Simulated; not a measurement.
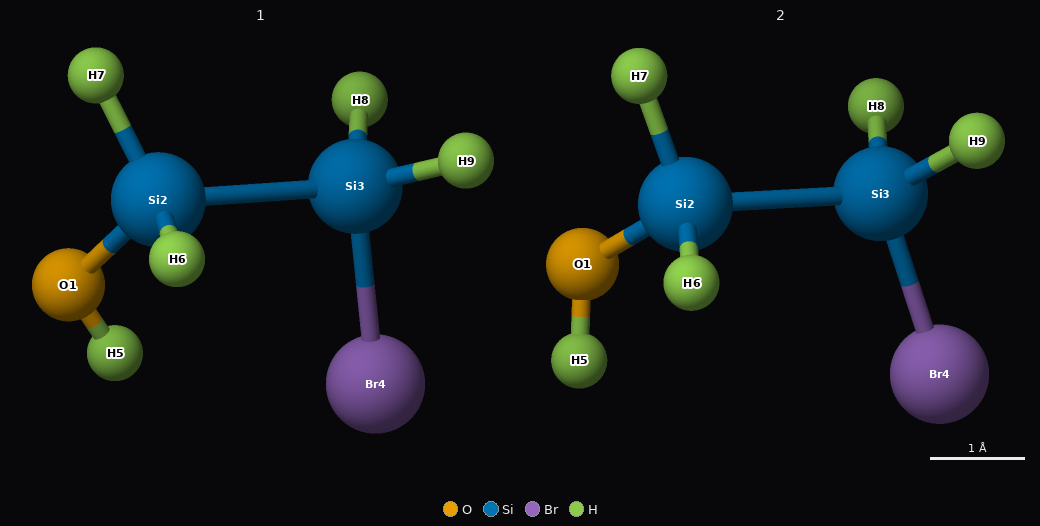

Two geometries of Si2H5OBr (coarse preliminary run), drawn at one scale. One is the start of a relaxation, the other its converged end. A ball-and-stick model, seen at a tilt.

Theory: RKS PBE-D4/def2-SVP. (force threshold 0.03 eV/Å; at most 200 steps)

> Which of the two is the end point?

Structure 1 is the relaxed one. The start comes from a force field. The energy falls by 39.3 kJ/mol in 11 accepted moves (12 points after the start). The largest force component goes from 2.9 to 0.019 eV/Å. The line search rejected the trial step at point 5 of the run, counted from 0. The largest move after the best rigid fit is that of H5, 0.67 Å. By element the largest moves are H 0.67 Å, Br 0.50 Å, O 0.25 Å, Si 0.15 Å. Some distances before and after: Si3–Br4 2.116 → 2.276 Å, O1–Si2 1.627 → 1.683 Å, O1–H5 1.029 → 0.978 Å, Si3–H9 1.554 → 1.504 Å. Bond angles that change, for instance: Si2–Si3–Br4 110.1° → 100.7°, Si2–Si3–H9 109.4° → 116.9°, O1–Si2–Si3 111.1° → 105.6°. Among other motions, groups turn about O1–Si2 by about 45°. The run took roughly 40 core-seconds on a shared host.
